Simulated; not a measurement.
# Molecular dynamics, with input and output: C₂H₉BOSi (part 1 of 2)

The run: molecular dynamics of C₂H₉BOSi, SMILES CBC[SiH2]O. Method and program: RKS BHLYP/STO-3G.

It belongs to a series of runs on one base structure; here: dynamics from the start.

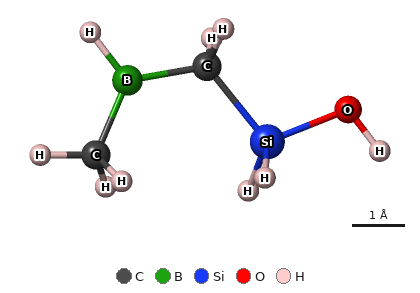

**Figure 1.** The input geometry (ball-and-stick view, seen on its broad side). Bond lengths as drawn: B–C 1.57 Å, B–H 1.17 Å, C–H 1.09 Å, C–Si 1.86 Å, H–O 1.00 Å, H–Si 1.44 Å and O–Si 1.70 Å.

### The input
```yaml
crystal:
  periodic: [false, false, false]
  atoms:
    - { symbol: C, position_ang: [-1.161417, 1.163647, 1.213067] }
    - { symbol: B, position_ang: [0.110645, 0.283238, 1.495032] }
    - { symbol: C, position_ang: [0.857868, -0.540821, 0.386118] }
    - { symbol: Si, position_ang: [0.19293, -0.496682, -1.350059] }
    - { symbol: O, position_ang: [1.224014, -1.464487, -2.294541] }
    - { symbol: H, position_ang: [-0.913448, 1.953848, 0.498953] }
    - { symbol: H, position_ang: [-1.578619, 1.63295, 2.10183] }
    - { symbol: H, position_ang: [-1.944778, 0.564993, 0.742087] }
    - { symbol: H, position_ang: [0.539088, 0.2362, 2.582636] }
    - { symbol: H, position_ang: [0.910363, -1.576493, 0.732418] }
    - { symbol: H, position_ang: [1.899868, -0.208874, 0.387834] }
    - { symbol: H, position_ang: [-1.153616, -0.998497, -1.393918] }
    - { symbol: H, position_ang: [0.16244, 0.850601, -1.849533] }
    - { symbol: H, position_ang: [0.84156, -1.429023, -3.223124] }
basis:
  gaussian: { orbitals: STO-3G }
hamiltonian:
  xc: { name: BHLYP }
md:
  timestep: 0.5
  n_steps: 100
  ensemble: nvt_nose_hoover
  temperature: 200.0
  initial_velocities: maxwell_boltzmann
  seed: 579402
  nose_hoover: { tau: 20.0, chain_length: 5 }
scf:
  lower_state_search: "off"
```

Run on 1 thread of Arm Neoverse V2, 24 GiB of memory available, shared host.

Run as:
```bash
dft run input.yaml --threads 1 --pin off --max-ram 2048MiB --backend cpu --events-out ev --progress --plain --runs-dir out
```

### Output
```
Engine: dft, aarch64-unknown-linux-gnu
Functional definition: BHLYP
  parameter a = 0.5
  exchange = (1 - a)*b88_x + a*exact_x
  correlation = lyp_c
these checks for a lower state are left out or cut short: stability, starts, cluster_reference, orbital_swaps, neighbouring_geometries, increment
549 factors; integrals over basis functions are off by at most 1.4e-5 eV
mean field evaluation 1: about -12663.9636 eV, gradient 2.4e1 eV
mean field evaluation 2: about -12665.2202 eV, gradient 1.6e1 eV
mean field evaluation 4: about -12665.9585 eV, gradient 3.1e-1 eV
mean field evaluation 8: about -12665.9610 eV, gradient 3.0e-3 eV
mean field -12665.96095544 eV, -465.4654798156 hartree, gradient 3.1e-6 eV, S^2 0.000000; 0 other end points of the search recorded, 0 dependent functions left out
the calculation of the forces begins
reference -12665.96109838 eV, -465.4654850686 hartree; 24, 24 occupied and 14, 14 virtual orbitals, 549 factors
md step     0: t =     0.00 fs  T =   200.0 K  F+E_penalty+E_count = -12665.96095544 eV  E_kin = 0.310224 eV  conserved = -12665.65073144 eV  (12 SCF iters)
these checks for a lower state are left out or cut short: stability, starts, cluster_reference, orbital_swaps, neighbouring_geometries, increment
549 factors; integrals over basis functions are off by at most 1.4e-5 eV
mean field evaluation 16: about -12665.9450 eV, gradient 1.8e-3 eV
mean field -12665.94854012 eV, -465.4650235612 hartree, gradient 2.5e-6 eV, S^2 0.000000; 0 other end points of the search recorded, 0 dependent functions left out
the calculation of the forces begins
reference -12665.94868301 eV, -465.4650288123 hartree; 24, 24 occupied and 14, 14 virtual orbitals, 549 factors
md step     1: t =     0.50 fs  T =   192.1 K  F+E_penalty+E_count = -12665.94854012 eV  E_kin = 0.298023 eV  conserved = -12665.65051898 eV  (18 SCF iters)
[... from here on the SCF iterations and repeated set-up lines of each step are left out, up to the last step ...]
md step     2: t =     1.00 fs  T =   170.8 K  F+E_penalty+E_count = -12665.91468480 eV  E_kin = 0.264875 eV  conserved = -12665.64982986 eV  (18 SCF iters)
md step     3: t =     1.50 fs  T =   142.8 K  F+E_penalty+E_count = -12665.87026309 eV  E_kin = 0.221425 eV  conserved = -12665.64891823 eV  (18 SCF iters)
md step     4: t =     2.00 fs  T =   117.0 K  F+E_penalty+E_count = -12665.82945602 eV  E_kin = 0.181483 eV  conserved = -12665.64817455 eV  (18 SCF iters)
md step     5: t =     2.50 fs  T =   100.7 K  F+E_penalty+E_count = -12665.80378073 eV  E_kin = 0.156246 eV  conserved = -12665.64792373 eV  (13 SCF iters)
md step     6: t =     3.00 fs  T =    96.4 K  F+E_penalty+E_count = -12665.79716699 eV  E_kin = 0.149583 eV  conserved = -12665.64823863 eV  (13 SCF iters)
md step     7: t =     3.50 fs  T =   101.2 K  F+E_penalty+E_count = -12665.80484012 eV  E_kin = 0.156955 eV  conserved = -12665.64890601 eV  (13 SCF iters)
md step     8: t =     4.00 fs  T =   108.6 K  F+E_penalty+E_count = -12665.81649431 eV  E_kin = 0.168435 eV  conserved = -12665.64957209 eV  (13 SCF iters)
md step     9: t =     4.50 fs  T =   112.1 K  F+E_penalty+E_count = -12665.82165310 eV  E_kin = 0.173841 eV  conserved = -12665.64994211 eV  (18 SCF iters)
md step    10: t =     5.00 fs  T =   107.8 K  F+E_penalty+E_count = -12665.81424704 eV  E_kin = 0.167189 eV  conserved = -12665.64990115 eV  (18 SCF iters)
md step    11: t =     5.50 fs  T =    95.8 K  F+E_penalty+E_count = -12665.79451655 eV  E_kin = 0.148597 eV  conserved = -12665.64951769 eV  (13 SCF iters)
md step    12: t =     6.00 fs  T =    79.6 K  F+E_penalty+E_count = -12665.76809289 eV  E_kin = 0.123464 eV  conserved = -12665.64897006 eV  (13 SCF iters)
md step    13: t =     6.50 fs  T =    64.4 K  F+E_penalty+E_count = -12665.74329924 eV  E_kin = 0.099878 eV  conserved = -12665.64846033 eV  (13 SCF iters)
md step    14: t =     7.00 fs  T =    55.2 K  F+E_penalty+E_count = -12665.72800164 eV  E_kin = 0.085554 eV  conserved = -12665.64814830 eV  (13 SCF iters)
md step    15: t =     7.50 fs  T =    55.0 K  F+E_penalty+E_count = -12665.72706750 eV  E_kin = 0.085347 eV  conserved = -12665.64811504 eV  (13 SCF iters)
md step    16: t =     8.00 fs  T =    64.4 K  F+E_penalty+E_count = -12665.74103899 eV  E_kin = 0.099923 eV  conserved = -12665.64835295 eV  (13 SCF iters)
md step    17: t =     8.50 fs  T =    81.1 K  F+E_penalty+E_count = -12665.76620790 eV  E_kin = 0.125799 eV  conserved = -12665.64877573 eV  (13 SCF iters)
md step    18: t =     9.00 fs  T =   101.0 K  F+E_penalty+E_count = -12665.79594041 eV  E_kin = 0.156589 eV  conserved = -12665.64924568 eV  (18 SCF iters)
md step    19: t =     9.50 fs  T =   119.3 K  F+E_penalty+E_count = -12665.82282732 eV  E_kin = 0.185076 eV  conserved = -12665.64961250 eV  (18 SCF iters)
md step    20: t =    10.00 fs  T =   132.5 K  F+E_penalty+E_count = -12665.84103961 eV  E_kin = 0.205503 eV  conserved = -12665.64975856 eV  (18 SCF iters)
md step    21: t =    10.50 fs  T =   138.9 K  F+E_penalty+E_count = -12665.84816213 eV  E_kin = 0.215388 eV  conserved = -12665.64964415 eV  (18 SCF iters)
md step    22: t =    11.00 fs  T =   139.4 K  F+E_penalty+E_count = -12665.84580322 eV  E_kin = 0.216151 eV  conserved = -12665.64933446 eV  (18 SCF iters)
md step    23: t =    11.50 fs  T =   136.8 K  F+E_penalty+E_count = -12665.83857908 eV  E_kin = 0.212161 eV  conserved = -12665.64898498 eV  (18 SCF iters)
md step    24: t =    12.00 fs  T =   134.4 K  F+E_penalty+E_count = -12665.83174900 eV  E_kin = 0.208477 eV  conserved = -12665.64876400 eV  (18 SCF iters)
md step    25: t =    12.50 fs  T =   134.3 K  F+E_penalty+E_count = -12665.82864106 eV  E_kin = 0.208364 eV  conserved = -12665.64875949 eV  (18 SCF iters)
md step    26: t =    13.00 fs  T =   136.6 K  F+E_penalty+E_count = -12665.82927549 eV  E_kin = 0.211928 eV  conserved = -12665.64893334 eV  (18 SCF iters)
md step    27: t =    13.50 fs  T =   139.6 K  F+E_penalty+E_count = -12665.83087788 eV  E_kin = 0.216553 eV  conserved = -12665.64915827 eV  (18 SCF iters)
md step    28: t =    14.00 fs  T =   141.0 K  F+E_penalty+E_count = -12665.82976702 eV  E_kin = 0.218676 eV  conserved = -12665.64930012 eV  (18 SCF iters)
md step    29: t =    14.50 fs  T =   139.1 K  F+E_penalty+E_count = -12665.82341147 eV  E_kin = 0.215772 eV  conserved = -12665.64928553 eV  (18 SCF iters)
md step    30: t =    15.00 fs  T =   133.8 K  F+E_penalty+E_count = -12665.81162582 eV  E_kin = 0.207565 eV  conserved = -12665.64912091 eV  (18 SCF iters)
md step    31: t =    15.50 fs  T =   126.4 K  F+E_penalty+E_count = -12665.79655364 eV  E_kin = 0.196056 eV  conserved = -12665.64887251 eV  (13 SCF iters)
md step    32: t =    16.00 fs  T =   119.0 K  F+E_penalty+E_count = -12665.78171111 eV  E_kin = 0.184646 eV  conserved = -12665.64862632 eV  (14 SCF iters)
md step    33: t =    16.50 fs  T =   114.0 K  F+E_penalty+E_count = -12665.77068335 eV  E_kin = 0.176876 eV  conserved = -12665.64845138 eV  (13 SCF iters)
md step    34: t =    17.00 fs  T =   113.0 K  F+E_penalty+E_count = -12665.76601493 eV  E_kin = 0.175329 eV  conserved = -12665.64838677 eV  (12 SCF iters)
md step    35: t =    17.50 fs  T =   116.6 K  F+E_penalty+E_count = -12665.76853817 eV  E_kin = 0.180933 eV  conserved = -12665.64844461 eV  (13 SCF iters)
md step    36: t =    18.00 fs  T =   124.2 K  F+E_penalty+E_count = -12665.77712959 eV  E_kin = 0.192680 eV  conserved = -12665.64861589 eV  (19 SCF iters)
md step    37: t =    18.50 fs  T =   133.9 K  F+E_penalty+E_count = -12665.78883980 eV  E_kin = 0.207726 eV  conserved = -12665.64886375 eV  (19 SCF iters)
md step    38: t =    19.00 fs  T =   143.1 K  F+E_penalty+E_count = -12665.79949876 eV  E_kin = 0.221980 eV  conserved = -12665.64911064 eV  (19 SCF iters)
md step    39: t =    19.50 fs  T =   149.1 K  F+E_penalty+E_count = -12665.80496780 eV  E_kin = 0.231341 eV  conserved = -12665.64924374 eV  (18 SCF iters)
md step    40: t =    20.00 fs  T =   150.5 K  F+E_penalty+E_count = -12665.80289908 eV  E_kin = 0.233429 eV  conserved = -12665.64916575 eV  (18 SCF iters)
md step    41: t =    20.50 fs  T =   147.7 K  F+E_penalty+E_count = -12665.79422168 eV  E_kin = 0.229045 eV  conserved = -12665.64886951 eV  (18 SCF iters)
md step    42: t =    21.00 fs  T =   143.3 K  F+E_penalty+E_count = -12665.78324055 eV  E_kin = 0.222294 eV  conserved = -12665.64847472 eV  (18 SCF iters)
md step    43: t =    21.50 fs  T =   141.1 K  F+E_penalty+E_count = -12665.77582894 eV  E_kin = 0.218867 eV  conserved = -12665.64817165 eV  (18 SCF iters)
md step    44: t =    22.00 fs  T =   143.9 K  F+E_penalty+E_count = -12665.77653758 eV  E_kin = 0.223257 eV  conserved = -12665.64810359 eV  (18 SCF iters)
md step    45: t =    22.50 fs  T =   152.5 K  F+E_penalty+E_count = -12665.78634830 eV  E_kin = 0.236554 eV  conserved = -12665.64828666 eV  (18 SCF iters)
md step    46: t =    23.00 fs  T =   165.0 K  F+E_penalty+E_count = -12665.80230586 eV  E_kin = 0.255988 eV  conserved = -12665.64862608 eV  (18 SCF iters)
md step    47: t =    23.50 fs  T =   178.0 K  F+E_penalty+E_count = -12665.81887105 eV  E_kin = 0.276160 eV  conserved = -12665.64899213 eV  (18 SCF iters)
md step    48: t =    24.00 fs  T =   187.6 K  F+E_penalty+E_count = -12665.82994550 eV  E_kin = 0.291007 eV  conserved = -12665.64927189 eV  (18 SCF iters)
md step    49: t =    24.50 fs  T =   190.6 K  F+E_penalty+E_count = -12665.83074655 eV  E_kin = 0.295689 eV  conserved = -12665.64937824 eV  (18 SCF iters)
md step    50: t =    25.00 fs  T =   185.7 K  F+E_penalty+E_count = -12665.81928326 eV  E_kin = 0.288114 eV  conserved = -12665.64925329 eV  (18 SCF iters)
md step    51: t =    25.50 fs  T =   174.0 K  F+E_penalty+E_count = -12665.79728461 eV  E_kin = 0.269883 eV  conserved = -12665.64889762 eV  (18 SCF iters)
md step    52: t =    26.00 fs  T =   158.8 K  F+E_penalty+E_count = -12665.77014503 eV  E_kin = 0.246247 eV  conserved = -12665.64840212 eV  (18 SCF iters)
md step    53: t =    26.50 fs  T =   144.8 K  F+E_penalty+E_count = -12665.74545746 eV  E_kin = 0.224657 eV  conserved = -12665.64793955 eV  (18 SCF iters)
md step    54: t =    27.00 fs  T =   136.7 K  F+E_penalty+E_count = -12665.73030071 eV  E_kin = 0.212100 eV  conserved = -12665.64770096 eV  (18 SCF iters)
md step    55: t =    27.50 fs  T =   136.8 K  F+E_penalty+E_count = -12665.72828525 eV  E_kin = 0.212216 eV  conserved = -12665.64779890 eV  (18 SCF iters)
md step    56: t =    28.00 fs  T =   144.1 K  F+E_penalty+E_count = -12665.73781796 eV  E_kin = 0.223574 eV  conserved = -12665.64819771 eV  (18 SCF iters)
md step    57: t =    28.50 fs  T =   154.8 K  F+E_penalty+E_count = -12665.75264314 eV  E_kin = 0.240173 eV  conserved = -12665.64871727 eV  (18 SCF iters)
md step    58: t =    29.00 fs  T =   163.8 K  F+E_penalty+E_count = -12665.76460327 eV  E_kin = 0.254092 eV  conserved = -12665.64911363 eV  (18 SCF iters)
md step    59: t =    29.50 fs  T =   167.1 K  F+E_penalty+E_count = -12665.76739347 eV  E_kin = 0.259147 eV  conserved = -12665.64919593 eV  (18 SCF iters)
md step    60: t =    30.00 fs  T =   163.6 K  F+E_penalty+E_count = -12665.75950948 eV  E_kin = 0.253785 eV  conserved = -12665.64892510 eV  (18 SCF iters)
md step    61: t =    30.50 fs  T =   155.8 K  F+E_penalty+E_count = -12665.74485968 eV  E_kin = 0.241709 eV  conserved = -12665.64844702 eV  (18 SCF iters)
md step    62: t =    31.00 fs  T =   148.1 K  F+E_penalty+E_count = -12665.73055313 eV  E_kin = 0.229760 eV  conserved = -12665.64802480 eV  (18 SCF iters)
md step    63: t =    31.50 fs  T =   144.5 K  F+E_penalty+E_count = -12665.72291877 eV  E_kin = 0.224088 eV  conserved = -12665.64788532 eV  (18 SCF iters)
md step    64: t =    32.00 fs  T =   146.2 K  F+E_penalty+E_count = -12665.72406922 eV  E_kin = 0.226834 eV  conserved = -12665.64807198 eV  (18 SCF iters)
md step    65: t =    32.50 fs  T =   151.8 K  F+E_penalty+E_count = -12665.73118892 eV  E_kin = 0.235402 eV  conserved = -12665.64842255 eV  (18 SCF iters)
md step    66: t =    33.00 fs  T =   157.7 K  F+E_penalty+E_count = -12665.73890318 eV  E_kin = 0.244687 eV  conserved = -12665.64869072 eV  (18 SCF iters)
md step    67: t =    33.50 fs  T =   161.5 K  F+E_penalty+E_count = -12665.74294582 eV  E_kin = 0.250565 eV  conserved = -12665.64871775 eV  (18 SCF iters)
md step    68: t =    34.00 fs  T =   162.7 K  F+E_penalty+E_count = -12665.74262228 eV  E_kin = 0.252300 eV  conserved = -12665.64851717 eV  (18 SCF iters)
md step    69: t =    34.50 fs  T =   162.8 K  F+E_penalty+E_count = -12665.74072721 eV  E_kin = 0.252521 eV  conserved = -12665.64823686 eV  (18 SCF iters)
md step    70: t =    35.00 fs  T =   164.5 K  F+E_penalty+E_count = -12665.74138662 eV  E_kin = 0.255188 eV  conserved = -12665.64805099 eV  (18 SCF iters)
md step    71: t =    35.50 fs  T =   169.6 K  F+E_penalty+E_count = -12665.74742527 eV  E_kin = 0.263033 eV  conserved = -12665.64808157 eV  (18 SCF iters)
md step    72: t =    36.00 fs  T =   177.9 K  F+E_penalty+E_count = -12665.75864533 eV  E_kin = 0.275937 eV  conserved = -12665.64828109 eV  (18 SCF iters)
md step    73: t =    36.50 fs  T =   187.5 K  F+E_penalty+E_count = -12665.77196565 eV  E_kin = 0.290910 eV  conserved = -12665.64857471 eV  (18 SCF iters)
md step    74: t =    37.00 fs  T =   195.6 K  F+E_penalty+E_count = -12665.78273035 eV  E_kin = 0.303402 eV  conserved = -12665.64884044 eV  (18 SCF iters)
md step    75: t =    37.50 fs  T =   199.3 K  F+E_penalty+E_count = -12665.78662587 eV  E_kin = 0.309154 eV  conserved = -12665.64898104 eV  (19 SCF iters)
md step    76: t =    38.00 fs  T =   197.1 K  F+E_penalty+E_count = -12665.78125642 eV  E_kin = 0.305763 eV  conserved = -12665.64894944 eV  (18 SCF iters)
md step    77: t =    38.50 fs  T =   189.2 K  F+E_penalty+E_count = -12665.76696895 eV  E_kin = 0.293533 eV  conserved = -12665.64874418 eV  (18 SCF iters)
md step    78: t =    39.00 fs  T =   177.7 K  F+E_penalty+E_count = -12665.74693606 eV  E_kin = 0.275580 eV  conserved = -12665.64839664 eV  (18 SCF iters)
md step    79: t =    39.50 fs  T =   165.9 K  F+E_penalty+E_count = -12665.72663499 eV  E_kin = 0.257321 eV  conserved = -12665.64797584 eV  (18 SCF iters)
md step    80: t =    40.00 fs  T =   158.1 K  F+E_penalty+E_count = -12665.71267914 eV  E_kin = 0.245286 eV  conserved = -12665.64760124 eV  (18 SCF iters)
md step    81: t =    40.50 fs  T =   158.1 K  F+E_penalty+E_count = -12665.71086150 eV  E_kin = 0.245178 eV  conserved = -12665.64743314 eV  (18 SCF iters)
md step    82: t =    41.00 fs  T =   167.2 K  F+E_penalty+E_count = -12665.72365640 eV  E_kin = 0.259424 eV  conserved = -12665.64760181 eV  (19 SCF iters)
md step    83: t =    41.50 fs  T =   183.9 K  F+E_penalty+E_count = -12665.74827776 eV  E_kin = 0.285316 eV  conserved = -12665.64810317 eV  (19 SCF iters)
md step    84: t =    42.00 fs  T =   203.2 K  F+E_penalty+E_count = -12665.77682226 eV  E_kin = 0.315165 eV  conserved = -12665.64875017 eV  (18 SCF iters)
md step    85: t =    42.50 fs  T =   218.6 K  F+E_penalty+E_count = -12665.79916000 eV  E_kin = 0.339092 eV  conserved = -12665.64924947 eV  (18 SCF iters)
md step    86: t =    43.00 fs  T =   225.2 K  F+E_penalty+E_count = -12665.80740851 eV  E_kin = 0.349358 eV  conserved = -12665.64936363 eV  (18 SCF iters)
md step    87: t =    43.50 fs  T =   221.7 K  F+E_penalty+E_count = -12665.79957477 eV  E_kin = 0.343914 eV  conserved = -12665.64904205 eV  (18 SCF iters)
md step    88: t =    44.00 fs  T =   211.0 K  F+E_penalty+E_count = -12665.78037049 eV  E_kin = 0.327247 eV  conserved = -12665.64844130 eV  (18 SCF iters)
md step    89: t =    44.50 fs  T =   198.7 K  F+E_penalty+E_count = -12665.75887828 eV  E_kin = 0.308158 eV  conserved = -12665.64783008 eV  (18 SCF iters)
md step    90: t =    45.00 fs  T =   190.7 K  F+E_penalty+E_count = -12665.74446566 eV  E_kin = 0.295815 eV  conserved = -12665.64744918 eV  (18 SCF iters)
md step    91: t =    45.50 fs  T =   190.9 K  F+E_penalty+E_count = -12665.74306090 eV  E_kin = 0.296107 eV  conserved = -12665.64740778 eV  (18 SCF iters)
md step    92: t =    46.00 fs  T =   199.8 K  F+E_penalty+E_count = -12665.75537150 eV  E_kin = 0.309852 eV  conserved = -12665.64766910 eV  (18 SCF iters)
md step    93: t =    46.50 fs  T =   214.8 K  F+E_penalty+E_count = -12665.77731884 eV  E_kin = 0.333142 eV  conserved = -12665.64811146 eV  (18 SCF iters)
md step    94: t =    47.00 fs  T =   231.5 K  F+E_penalty+E_count = -12665.80183635 eV  E_kin = 0.359043 eV  conserved = -12665.64860352 eV  (18 SCF iters)
md step    95: t =    47.50 fs  T =   244.7 K  F+E_penalty+E_count = -12665.82093315 eV  E_kin = 0.379622 eV  conserved = -12665.64903959 eV  (18 SCF iters)
md step    96: t =    48.00 fs  T =   250.0 K  F+E_penalty+E_count = -12665.82746327 eV  E_kin = 0.387739 eV  conserved = -12665.64933040 eV  (18 SCF iters)
md step    97: t =    48.50 fs  T =   244.1 K  F+E_penalty+E_count = -12665.81666084 eV  E_kin = 0.378630 eV  conserved = -12665.64938689 eV  (18 SCF iters)
md step    98: t =    49.00 fs  T =   226.5 K  F+E_penalty+E_count = -12665.78760204 eV  E_kin = 0.351388 eV  conserved = -12665.64913436 eV  (18 SCF iters)
md step    99: t =    49.50 fs  T =   199.9 K  F+E_penalty+E_count = -12665.74431550 eV  E_kin = 0.310025 eV  conserved = -12665.64856921 eV  (18 SCF iters)
these checks for a lower state are left out or cut short: stability, starts, cluster_reference, orbital_swaps, neighbouring_geometries, increment
550 factors; integrals over basis functions are off by at most 3.4e-5 eV
mean field -12665.69572337 eV, -465.4557327171 hartree, gradient 2.7e-6 eV, S^2 0.000000; 0 other end points of the search recorded, 0 dependent functions left out
the calculation of the forces begins
reference -12665.69586574 eV, -465.4557379491 hartree; 24, 24 occupied and 14, 14 virtual orbitals, 550 factors
md step   100: t =    50.00 fs  T =   169.8 K  F+E_penalty+E_count = -12665.69572337 eV  E_kin = 0.263362 eV  conserved = -12665.64781392 eV  (18 SCF iters)
```

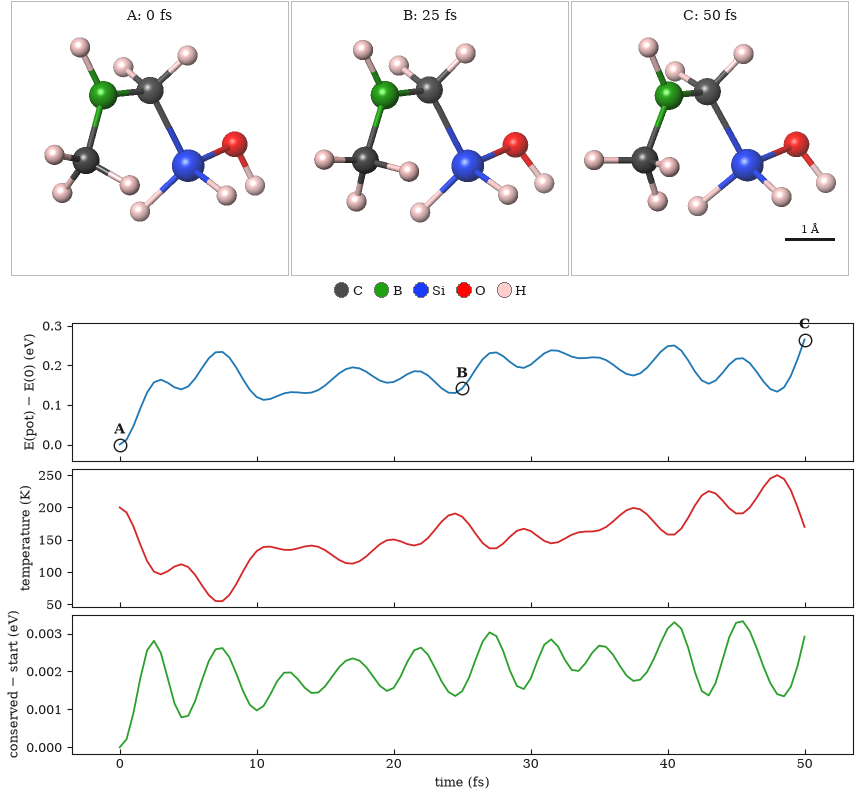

**Figure 2.** Frames of the molecular dynamics (ball-and-stick, seen at a tilt) above the curves, on which the letters mark them. The trajectory kept here has 101 frames over 50 fs. The temperature starts at 200 K, ranges from 55 to 250 K and averages 181 K over the second half. The potential energy ends 0.265 eV above its first value. The conserved quantity stays within 0.0033 eV. After an unweighted best fit of the last frame on the first, the root-mean-square displacement is 0.38 Å, and H8 has moved furthest (0.77 Å).

Timing: the BHLYP/STO-3G dynamics run behind this (14 atoms in its input) took 2.8 min of wall time on one thread of Arm Neoverse V2. The machine was shared with other jobs. The program was a development build.
